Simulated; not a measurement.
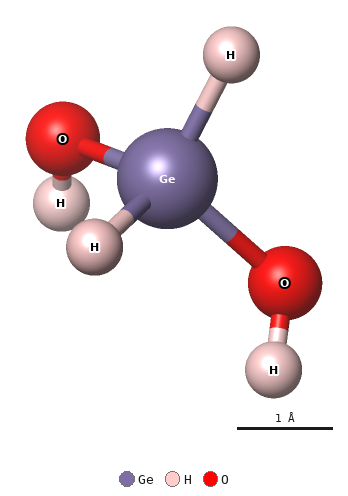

Fig. 1: The starting structure (ball-and-stick view, seen at a tilt). Sticks mark near contacts. Bond lengths as drawn: Ge–H 1.53 to 1.54 Å, Ge–O 1.77 to 1.78 Å and H–O 0.96 Å.

**Molecular dynamics, with input and output: GeH$_{4}$O$_{2}$ (part 1 of 3)**

GeH$_{4}$O$_{2}$, computed with RKS PBE0-D4/def2-SVP.

It belongs to a series of runs on one base structure; here: dynamics from the start.

### Input
```yaml
crystal:
  periodic: [false, false, false]
  atoms:
    - { symbol: Ge, position_ang: [0.021768, -0.0017, 0.035645] }
    - { symbol: H, position_ang: [-0.009132, 0.003313, 1.57898] }
    - { symbol: H, position_ang: [1.429099, 0.034973, -0.563571] }
    - { symbol: O, position_ang: [-0.834299, 1.41162, -0.608299] }
    - { symbol: H, position_ang: [-1.757485, 1.216323, -0.803529] }
    - { symbol: O, position_ang: [-0.811142, -1.459605, -0.548558] }
    - { symbol: H, position_ang: [-1.324408, -1.901324, 0.135532] }
basis:
  gaussian: { orbitals: def2-SVP }
hamiltonian:
  xc: pbe0
  dispersion: d4
md:
  timestep: 1.0
  n_steps: 100
  ensemble: nvt_langevin
  temperature: 1500.0
  initial_velocities: maxwell_boltzmann
  seed: 568181
  friction: 0.02
  temperature_schedule:
    - { n_steps: 25, end_temperature: 1500.0 }
    - { n_steps: 75, end_temperature: 4500.0 }
```

Run as:
```bash
dft run input.yaml --threads 1 --pin off --max-ram 2048MiB --backend cpu --events-out ev --progress --plain --runs-dir out
```

### Log
```
Engine: dft, aarch64-unknown-linux-gnu
Functional definition: PBE0
  parameter a = 0.25
  parameter kappa = 0.804
  parameter beta = 0.06672455060314922
  exchange = (1 - a)*pbe_x(kappa = kappa, mu = beta*pi^2/3) + a*exact_x
  correlation = pbe_c(beta = beta)
836 factors; integrals over basis functions are off by at most 3.3e-4 eV
mean field evaluation 1: about -60649.3531 eV, gradient 6.5e1 eV
mean field evaluation 2: about -60635.9116 eV, gradient 1.1e2 eV
mean field evaluation 4: about -60656.4783 eV, gradient 1.0e0 eV
mean field evaluation 8: about -60656.4804 eV, gradient 3.3e-2 eV
mean field -60656.48040717 eV, -2229.0845405245 hartree, gradient 2.9e-5 eV, S^2 0.000000; 0 other end points of the search recorded, 0 dependent functions left out
the calculation of the forces begins
reference -60656.48042962 eV, -2229.0845413493 hartree; 26, 26 occupied and 54, 54 virtual orbitals, 836 factors
md step     0: t =     0.00 fs  T =  1285.7 K (target 1500.0 K)  F+E_penalty+E_count = -60656.56002837 eV  E_kin = 1.163340 eV  (23 SCF iters)
these checks for a lower state are left out or cut short: starts, cluster_reference, orbital_swaps, neighbouring_geometries, increment
836 factors; integrals over basis functions are off by at most 3.1e-4 eV
mean field evaluation 16: about -60656.2255 eV, gradient 7.6e-2 eV
mean field -60656.22583077 eV, -2229.0751850142 hartree, gradient 5.0e-5 eV, S^2 0.000000; 0 other end points of the search recorded, 0 dependent functions left out
the calculation of the forces begins
reference -60656.22585369 eV, -2229.0751858564 hartree; 26, 26 occupied and 54, 54 virtual orbitals, 836 factors
md step     1: t =     1.00 fs  T =  1250.2 K (target 1500.0 K)  F+E_penalty+E_count = -60656.30552656 eV  E_kin = 1.131233 eV  (25 SCF iters, 5 dispersion substeps)
[... from here on the SCF iterations and repeated set-up lines of each step are left out, up to the last step ...]
md step     2: t =     2.00 fs  T =   661.4 K (target 1500.0 K)  F+E_penalty+E_count = -60655.86194998 eV  E_kin = 0.598407 eV  (25 SCF iters, 5 dispersion substeps)
md step     3: t =     3.00 fs  T =   482.1 K (target 1500.0 K)  F+E_penalty+E_count = -60655.68016157 eV  E_kin = 0.436197 eV  (24 SCF iters, 5 dispersion substeps)
md step     4: t =     4.00 fs  T =   968.2 K (target 1500.0 K)  F+E_penalty+E_count = -60655.94947969 eV  E_kin = 0.876036 eV  (24 SCF iters, 5 dispersion substeps)
md step     5: t =     5.00 fs  T =  1292.9 K (target 1500.0 K)  F+E_penalty+E_count = -60656.33371908 eV  E_kin = 1.169836 eV  (25 SCF iters, 5 dispersion substeps)
md step     6: t =     6.00 fs  T =  1117.0 K (target 1500.0 K)  F+E_penalty+E_count = -60656.19787557 eV  E_kin = 1.010700 eV  (28 SCF iters, 5 dispersion substeps)
md step     7: t =     7.00 fs  T =   703.5 K (target 1500.0 K)  F+E_penalty+E_count = -60655.86630218 eV  E_kin = 0.636564 eV  (25 SCF iters, 5 dispersion substeps)
md step     8: t =     8.00 fs  T =  1061.3 K (target 1500.0 K)  F+E_penalty+E_count = -60656.22440439 eV  E_kin = 0.960325 eV  (23 SCF iters, 5 dispersion substeps)
md step     9: t =     9.00 fs  T =  1119.2 K (target 1500.0 K)  F+E_penalty+E_count = -60656.14970725 eV  E_kin = 1.012663 eV  (24 SCF iters, 5 dispersion substeps)
md step    10: t =    10.00 fs  T =   737.9 K (target 1500.0 K)  F+E_penalty+E_count = -60655.70949807 eV  E_kin = 0.667623 eV  (26 SCF iters, 5 dispersion substeps)
md step    11: t =    11.00 fs  T =   505.1 K (target 1500.0 K)  F+E_penalty+E_count = -60655.47755198 eV  E_kin = 0.457000 eV  (26 SCF iters, 5 dispersion substeps)
md step    12: t =    12.00 fs  T =   652.7 K (target 1500.0 K)  F+E_penalty+E_count = -60655.56410457 eV  E_kin = 0.590553 eV  (26 SCF iters, 5 dispersion substeps)
md step    13: t =    13.00 fs  T =   933.3 K (target 1500.0 K)  F+E_penalty+E_count = -60655.82028175 eV  E_kin = 0.844465 eV  (25 SCF iters, 5 dispersion substeps)
md step    14: t =    14.00 fs  T =  1103.1 K (target 1500.0 K)  F+E_penalty+E_count = -60655.87890755 eV  E_kin = 0.998124 eV  (29 SCF iters, 5 dispersion substeps)
md step    15: t =    15.00 fs  T =   914.9 K (target 1500.0 K)  F+E_penalty+E_count = -60655.53947810 eV  E_kin = 0.827785 eV  (29 SCF iters, 5 dispersion substeps)
md step    16: t =    16.00 fs  T =  1285.7 K (target 1500.0 K)  F+E_penalty+E_count = -60655.78934603 eV  E_kin = 1.163356 eV  (25 SCF iters, 5 dispersion substeps)
md step    17: t =    17.00 fs  T =  1574.8 K (target 1500.0 K)  F+E_penalty+E_count = -60656.14068065 eV  E_kin = 1.424932 eV  (24 SCF iters, 5 dispersion substeps)
md step    18: t =    18.00 fs  T =  1413.6 K (target 1500.0 K)  F+E_penalty+E_count = -60655.84884834 eV  E_kin = 1.279093 eV  (24 SCF iters, 5 dispersion substeps)
md step    19: t =    19.00 fs  T =   849.3 K (target 1500.0 K)  F+E_penalty+E_count = -60655.46453614 eV  E_kin = 0.768479 eV  (25 SCF iters, 5 dispersion substeps)
md step    20: t =    20.00 fs  T =   812.0 K (target 1500.0 K)  F+E_penalty+E_count = -60655.37147411 eV  E_kin = 0.734752 eV  (25 SCF iters, 5 dispersion substeps)
md step    21: t =    21.00 fs  T =  1056.7 K (target 1500.0 K)  F+E_penalty+E_count = -60655.62727166 eV  E_kin = 0.956114 eV  (25 SCF iters, 5 dispersion substeps)
md step    22: t =    22.00 fs  T =  1563.4 K (target 1500.0 K)  F+E_penalty+E_count = -60655.95697654 eV  E_kin = 1.414582 eV  (24 SCF iters, 5 dispersion substeps)
md step    23: t =    23.00 fs  T =  1426.9 K (target 1500.0 K)  F+E_penalty+E_count = -60655.76714873 eV  E_kin = 1.291083 eV  (27 SCF iters, 5 dispersion substeps)
md step    24: t =    24.00 fs  T =  1085.6 K (target 1500.0 K)  F+E_penalty+E_count = -60655.36099907 eV  E_kin = 0.982252 eV  (25 SCF iters, 5 dispersion substeps)
md step    25: t =    25.00 fs  T =  1757.8 K (target 1500.0 K)  F+E_penalty+E_count = -60656.05825858 eV  E_kin = 1.590535 eV  (24 SCF iters, 5 dispersion substeps)
md step    26: t =    26.00 fs  T =  1814.5 K (target 1520.0 K)  F+E_penalty+E_count = -60656.07506941 eV  E_kin = 1.641813 eV  (27 SCF iters, 5 dispersion substeps)
md step    27: t =    27.00 fs  T =  1028.4 K (target 1560.0 K)  F+E_penalty+E_count = -60655.54230581 eV  E_kin = 0.930542 eV  (25 SCF iters, 5 dispersion substeps)
md step    28: t =    28.00 fs  T =   771.0 K (target 1600.0 K)  F+E_penalty+E_count = -60655.26067793 eV  E_kin = 0.697631 eV  (25 SCF iters, 5 dispersion substeps)
md step    29: t =    29.00 fs  T =   984.4 K (target 1640.0 K)  F+E_penalty+E_count = -60655.39983009 eV  E_kin = 0.890668 eV  (24 SCF iters, 5 dispersion substeps)
md step    30: t =    30.00 fs  T =  1556.0 K (target 1680.0 K)  F+E_penalty+E_count = -60655.82075553 eV  E_kin = 1.407930 eV  (25 SCF iters, 5 dispersion substeps)
md step    31: t =    31.00 fs  T =  1635.3 K (target 1720.0 K)  F+E_penalty+E_count = -60655.95603296 eV  E_kin = 1.479630 eV  (27 SCF iters, 5 dispersion substeps)
md step    32: t =    32.00 fs  T =  1166.8 K (target 1760.0 K)  F+E_penalty+E_count = -60655.40519051 eV  E_kin = 1.055787 eV  (27 SCF iters, 5 dispersion substeps)
md step    33: t =    33.00 fs  T =  1613.2 K (target 1800.0 K)  F+E_penalty+E_count = -60655.70678354 eV  E_kin = 1.459641 eV  (24 SCF iters, 5 dispersion substeps)
md step    34: t =    34.00 fs  T =  1993.3 K (target 1840.0 K)  F+E_penalty+E_count = -60656.02069879 eV  E_kin = 1.803546 eV  (27 SCF iters, 5 dispersion substeps)
md step    35: t =    35.00 fs  T =  1654.3 K (target 1880.0 K)  F+E_penalty+E_count = -60655.71174494 eV  E_kin = 1.496847 eV  (29 SCF iters, 5 dispersion substeps)
md step    36: t =    36.00 fs  T =  1499.9 K (target 1920.0 K)  F+E_penalty+E_count = -60655.40416456 eV  E_kin = 1.357144 eV  (26 SCF iters, 5 dispersion substeps)
md step    37: t =    37.00 fs  T =  1419.3 K (target 1960.0 K)  F+E_penalty+E_count = -60655.40885376 eV  E_kin = 1.284213 eV  (25 SCF iters, 5 dispersion substeps)
md step    38: t =    38.00 fs  T =  1806.9 K (target 2000.0 K)  F+E_penalty+E_count = -60655.65685942 eV  E_kin = 1.634949 eV  (28 SCF iters, 5 dispersion substeps)
md step    39: t =    39.00 fs  T =  2227.8 K (target 2040.0 K)  F+E_penalty+E_count = -60655.89595593 eV  E_kin = 2.015715 eV  (28 SCF iters, 5 dispersion substeps)
md step    40: t =    40.00 fs  T =  2191.3 K (target 2080.0 K)  F+E_penalty+E_count = -60655.92604633 eV  E_kin = 1.982700 eV  (29 SCF iters, 5 dispersion substeps)
md step    41: t =    41.00 fs  T =  2048.1 K (target 2120.0 K)  F+E_penalty+E_count = -60655.57852385 eV  E_kin = 1.853205 eV  (27 SCF iters, 5 dispersion substeps)
md step    42: t =    42.00 fs  T =  1859.1 K (target 2160.0 K)  F+E_penalty+E_count = -60655.37056035 eV  E_kin = 1.682124 eV  (28 SCF iters, 5 dispersion substeps)
md step    43: t =    43.00 fs  T =  2335.6 K (target 2200.0 K)  F+E_penalty+E_count = -60655.68551206 eV  E_kin = 2.113286 eV  (29 SCF iters, 5 dispersion substeps)
md step    44: t =    44.00 fs  T =  2430.5 K (target 2240.0 K)  F+E_penalty+E_count = -60655.55974352 eV  E_kin = 2.199146 eV  (29 SCF iters, 5 dispersion substeps)
md step    45: t =    45.00 fs  T =  2327.8 K (target 2280.0 K)  F+E_penalty+E_count = -60655.24246092 eV  E_kin = 2.106247 eV  (29 SCF iters, 5 dispersion substeps)
md step    46: t =    46.00 fs  T =  2125.8 K (target 2320.0 K)  F+E_penalty+E_count = -60655.11987528 eV  E_kin = 1.923483 eV  (28 SCF iters, 5 dispersion substeps)
md step    47: t =    47.00 fs  T =  2353.0 K (target 2360.0 K)  F+E_penalty+E_count = -60655.26221417 eV  E_kin = 2.129085 eV  (29 SCF iters, 5 dispersion substeps)
md step    48: t =    48.00 fs  T =  2892.0 K (target 2400.0 K)  F+E_penalty+E_count = -60655.49015143 eV  E_kin = 2.616696 eV  (29 SCF iters, 5 dispersion substeps)
md step    49: t =    49.00 fs  T =  3093.1 K (target 2440.0 K)  F+E_penalty+E_count = -60655.54428786 eV  E_kin = 2.798709 eV  (28 SCF iters, 5 dispersion substeps)
md step    50: t =    50.00 fs  T =  2706.4 K (target 2480.0 K)  F+E_penalty+E_count = -60655.31503482 eV  E_kin = 2.448838 eV  (28 SCF iters, 5 dispersion substeps)
md step    51: t =    51.00 fs  T =  2308.9 K (target 2520.0 K)  F+E_penalty+E_count = -60654.97038102 eV  E_kin = 2.089117 eV  (28 SCF iters, 5 dispersion substeps)
md step    52: t =    52.00 fs  T =  2575.4 K (target 2560.0 K)  F+E_penalty+E_count = -60655.34820845 eV  E_kin = 2.330309 eV  (28 SCF iters, 5 dispersion substeps)
md step    53: t =    53.00 fs  T =  2767.2 K (target 2600.0 K)  F+E_penalty+E_count = -60655.39308773 eV  E_kin = 2.503849 eV  (29 SCF iters, 5 dispersion substeps)
md step    54: t =    54.00 fs  T =  2445.1 K (target 2640.0 K)  F+E_penalty+E_count = -60655.07970398 eV  E_kin = 2.212358 eV  (29 SCF iters, 5 dispersion substeps)
md step    55: t =    55.00 fs  T =  1956.2 K (target 2680.0 K)  F+E_penalty+E_count = -60654.87211477 eV  E_kin = 1.770007 eV  (25 SCF iters, 5 dispersion substeps)
md step    56: t =    56.00 fs  T =  2208.4 K (target 2720.0 K)  F+E_penalty+E_count = -60654.92228681 eV  E_kin = 1.998245 eV  (26 SCF iters, 5 dispersion substeps)
md step    57: t =    57.00 fs  T =  2632.1 K (target 2760.0 K)  F+E_penalty+E_count = -60655.18319186 eV  E_kin = 2.381614 eV  (29 SCF iters, 5 dispersion substeps)
md step    58: t =    58.00 fs  T =  2418.3 K (target 2800.0 K)  F+E_penalty+E_count = -60655.32772803 eV  E_kin = 2.188117 eV  (28 SCF iters, 5 dispersion substeps)
md step    59: t =    59.00 fs  T =  1831.6 K (target 2840.0 K)  F+E_penalty+E_count = -60654.99243667 eV  E_kin = 1.657233 eV  (27 SCF iters, 5 dispersion substeps)
md step    60: t =    60.00 fs  T =  1955.0 K (target 2880.0 K)  F+E_penalty+E_count = -60654.93508713 eV  E_kin = 1.768887 eV  (25 SCF iters, 5 dispersion substeps)
md step    61: t =    61.00 fs  T =  2150.2 K (target 2920.0 K)  F+E_penalty+E_count = -60655.24692185 eV  E_kin = 1.945536 eV  (29 SCF iters, 5 dispersion substeps)
md step    62: t =    62.00 fs  T =  2250.9 K (target 2960.0 K)  F+E_penalty+E_count = -60655.07755590 eV  E_kin = 2.036636 eV  (29 SCF iters, 5 dispersion substeps)
md step    63: t =    63.00 fs  T =  1961.1 K (target 3000.0 K)  F+E_penalty+E_count = -60654.79257924 eV  E_kin = 1.774466 eV  (26 SCF iters, 5 dispersion substeps)
md step    64: t =    64.00 fs  T =  2207.8 K (target 3040.0 K)  F+E_penalty+E_count = -60654.70032913 eV  E_kin = 1.997700 eV  (25 SCF iters, 5 dispersion substeps)
md step    65: t =    65.00 fs  T =  2573.2 K (target 3080.0 K)  F+E_penalty+E_count = -60654.85146017 eV  E_kin = 2.328291 eV  (26 SCF iters, 5 dispersion substeps)
md step    66: t =    66.00 fs  T =  2943.1 K (target 3120.0 K)  F+E_penalty+E_count = -60655.12509640 eV  E_kin = 2.662986 eV  (29 SCF iters, 5 dispersion substeps)
md step    67: t =    67.00 fs  T =  3135.7 K (target 3160.0 K)  F+E_penalty+E_count = -60655.01468980 eV  E_kin = 2.837223 eV  (28 SCF iters, 5 dispersion substeps)
md step    68: t =    68.00 fs  T =  3321.9 K (target 3200.0 K)  F+E_penalty+E_count = -60654.64856212 eV  E_kin = 3.005751 eV  (26 SCF iters, 5 dispersion substeps)
md step    69: t =    69.00 fs  T =  3554.6 K (target 3240.0 K)  F+E_penalty+E_count = -60655.20627351 eV  E_kin = 3.216248 eV  (28 SCF iters, 5 dispersion substeps)
md step    70: t =    70.00 fs  T =  3700.3 K (target 3280.0 K)  F+E_penalty+E_count = -60655.32740699 eV  E_kin = 3.348111 eV  (28 SCF iters, 5 dispersion substeps)
md step    71: t =    71.00 fs  T =  3043.0 K (target 3320.0 K)  F+E_penalty+E_count = -60654.85948924 eV  E_kin = 2.753361 eV  (28 SCF iters, 5 dispersion substeps)
md step    72: t =    72.00 fs  T =  2510.7 K (target 3360.0 K)  F+E_penalty+E_count = -60654.52720317 eV  E_kin = 2.271739 eV  (29 SCF iters, 5 dispersion substeps)
md step    73: t =    73.00 fs  T =  2488.9 K (target 3400.0 K)  F+E_penalty+E_count = -60654.74015821 eV  E_kin = 2.252035 eV  (29 SCF iters, 5 dispersion substeps)
md step    74: t =    74.00 fs  T =  2870.4 K (target 3440.0 K)  F+E_penalty+E_count = -60655.27213001 eV  E_kin = 2.597178 eV  (25 SCF iters, 5 dispersion substeps)
md step    75: t =    75.00 fs  T =  3144.4 K (target 3480.0 K)  F+E_penalty+E_count = -60655.51264797 eV  E_kin = 2.845155 eV  (28 SCF iters, 5 dispersion substeps)
md step    76: t =    76.00 fs  T =  2400.9 K (target 3520.0 K)  F+E_penalty+E_count = -60655.04352158 eV  E_kin = 2.172343 eV  (29 SCF iters, 5 dispersion substeps)
md step    77: t =    77.00 fs  T =  2392.8 K (target 3560.0 K)  F+E_penalty+E_count = -60655.23282889 eV  E_kin = 2.165089 eV  (24 SCF iters, 5 dispersion substeps)
md step    78: t =    78.00 fs  T =  2715.5 K (target 3600.0 K)  F+E_penalty+E_count = -60655.64184694 eV  E_kin = 2.457014 eV  (28 SCF iters, 5 dispersion substeps)
md step    79: t =    79.00 fs  T =  2148.9 K (target 3640.0 K)  F+E_penalty+E_count = -60655.29585216 eV  E_kin = 1.944330 eV  (28 SCF iters, 5 dispersion substeps)
md step    80: t =    80.00 fs  T =  1957.8 K (target 3680.0 K)  F+E_penalty+E_count = -60654.88644562 eV  E_kin = 1.771492 eV  (25 SCF iters, 5 dispersion substeps)
md step    81: t =    81.00 fs  T =  2044.4 K (target 3720.0 K)  F+E_penalty+E_count = -60654.79323884 eV  E_kin = 1.849808 eV  (28 SCF iters, 5 dispersion substeps)
md step    82: t =    82.00 fs  T =  2085.8 K (target 3760.0 K)  F+E_penalty+E_count = -60655.07618048 eV  E_kin = 1.887249 eV  (27 SCF iters, 5 dispersion substeps)
md step    83: t =    83.00 fs  T =  2720.4 K (target 3800.0 K)  F+E_penalty+E_count = -60655.43599002 eV  E_kin = 2.461489 eV  (28 SCF iters, 5 dispersion substeps)
md step    84: t =    84.00 fs  T =  2619.2 K (target 3840.0 K)  F+E_penalty+E_count = -60655.41863976 eV  E_kin = 2.369930 eV  (26 SCF iters, 5 dispersion substeps)
md step    85: t =    85.00 fs  T =  2694.5 K (target 3880.0 K)  F+E_penalty+E_count = -60655.35989634 eV  E_kin = 2.438013 eV  (27 SCF iters, 5 dispersion substeps)
md step    86: t =    86.00 fs  T =  2659.5 K (target 3920.0 K)  F+E_penalty+E_count = -60655.43868114 eV  E_kin = 2.406377 eV  (27 SCF iters, 5 dispersion substeps)
md step    87: t =    87.00 fs  T =  3015.8 K (target 3960.0 K)  F+E_penalty+E_count = -60655.54585905 eV  E_kin = 2.728790 eV  (27 SCF iters, 5 dispersion substeps)
md step    88: t =    88.00 fs  T =  2765.5 K (target 4000.0 K)  F+E_penalty+E_count = -60655.30981426 eV  E_kin = 2.502263 eV  (29 SCF iters, 5 dispersion substeps)
md step    89: t =    89.00 fs  T =  2579.1 K (target 4040.0 K)  F+E_penalty+E_count = -60655.01282522 eV  E_kin = 2.333635 eV  (26 SCF iters, 5 dispersion substeps)
md step    90: t =    90.00 fs  T =  2576.8 K (target 4080.0 K)  F+E_penalty+E_count = -60654.95633110 eV  E_kin = 2.331501 eV  (26 SCF iters, 5 dispersion substeps)
md step    91: t =    91.00 fs  T =  3164.3 K (target 4120.0 K)  F+E_penalty+E_count = -60655.19143053 eV  E_kin = 2.863157 eV  (25 SCF iters, 5 dispersion substeps)
md step    92: t =    92.00 fs  T =  2970.0 K (target 4160.0 K)  F+E_penalty+E_count = -60655.35010156 eV  E_kin = 2.687324 eV  (28 SCF iters, 5 dispersion substeps)
md step    93: t =    93.00 fs  T =  2818.1 K (target 4200.0 K)  F+E_penalty+E_count = -60655.20705184 eV  E_kin = 2.549883 eV  (26 SCF iters, 5 dispersion substeps)
md step    94: t =    94.00 fs  T =  2742.9 K (target 4240.0 K)  F+E_penalty+E_count = -60655.20296822 eV  E_kin = 2.481805 eV  (27 SCF iters, 5 dispersion substeps)
md step    95: t =    95.00 fs  T =  3404.7 K (target 4280.0 K)  F+E_penalty+E_count = -60655.50630860 eV  E_kin = 3.080603 eV  (26 SCF iters, 5 dispersion substeps)
md step    96: t =    96.00 fs  T =  3495.2 K (target 4320.0 K)  F+E_penalty+E_count = -60655.50737829 eV  E_kin = 3.162547 eV  (29 SCF iters, 5 dispersion substeps)
md step    97: t =    97.00 fs  T =  3039.7 K (target 4360.0 K)  F+E_penalty+E_count = -60655.07844509 eV  E_kin = 2.750373 eV  (26 SCF iters, 5 dispersion substeps)
md step    98: t =    98.00 fs  T =  2255.2 K (target 4400.0 K)  F+E_penalty+E_count = -60654.82238630 eV  E_kin = 2.040556 eV  (26 SCF iters, 5 dispersion substeps)
md step    99: t =    99.00 fs  T =  2412.8 K (target 4440.0 K)  F+E_penalty+E_count = -60654.98179681 eV  E_kin = 2.183106 eV  (26 SCF iters, 5 dispersion substeps)
these checks for a lower state are left out or cut short: starts, cluster_reference, orbital_swaps, neighbouring_geometries, increment
836 factors; integrals over basis functions are off by at most 4.4e-4 eV
mean field evaluation 704: about -60655.2831 eV, gradient 6.5e-5 eV
mean field -60655.28306621 eV, -2229.0405390558 hartree, gradient 6.5e-5 eV, S^2 0.000000; 0 other end points of the search recorded, 0 dependent functions left out
the calculation of the forces begins
reference -60655.28308920 eV, -2229.0405399008 hartree; 26, 26 occupied and 54, 54 virtual orbitals, 836 factors
836 factors; integrals over basis functions are off by at most 4.4e-4 eV
mean field -60655.28306621 eV, -2229.0405390558 hartree, gradient 6.5e-5 eV, S^2 0.000000; 1 other end points of the search recorded, 0 dependent functions left out
the calculation of the forces begins
reference -60655.28308920 eV, -2229.0405399008 hartree; 26, 26 occupied and 54, 54 virtual orbitals, 836 factors
md step   100: t =   100.00 fs  T =  2453.4 K (target 4480.0 K)  F+E_penalty+E_count = -60655.36201060 eV  E_kin = 2.219906 eV  (26 SCF iters, 5 dispersion substeps)
```

Time and hardware: the PBE0-D4/def2-SVP dynamics run behind this (7 atoms in its input) took 4.5 min of wall time on one thread of Arm Neoverse V1, with a peak memory of 0.15 GiB. The host was shared with other jobs. The program was a development build.
